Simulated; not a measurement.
# Pair distributions of 80SiO₂–20Na₂O (mol %) glass

An 80SiO₂–20Na₂O (mol %) glass at 2.38 g/cm³. The cell comes from a melt at 4500 K, run with the pair potential of Pedone and co-workers (2006) and cooled to 300 K at 20 K/ps. After that the atoms were relaxed with PBEsol in the fixed cell. g(r) compares the number of pairs at each distance with that of a uniform spread of atoms; distances are smeared by 0.07 Å.

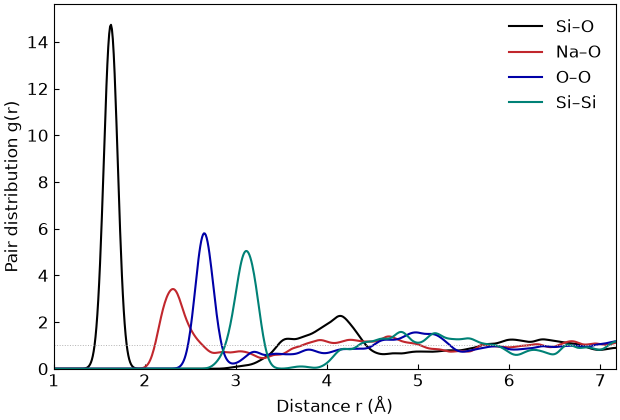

**Whose first peak comes first?** Si–O, at 1.63 Å.

**How many O neighbours has a Si atom, and does the number depend on a cutoff?** The Si–O bonds average 1.63 Å, with a spread of 0.03 Å, and no Si–O pair lies between 1.72 and 2.96 Å, so neighbours can be counted without a choice of cutoff: every Si atom has four.

Values given without a source come from calculations.

Cost of the run (relaxation of atoms, PBEsol, Na2Si4O9, 210 atoms, k-mesh 1×1×1, cutoff 420 eV): 24 s of wall time on 1 × NVIDIA GB200 with 32 threads of Arm Neoverse V2, shared host.
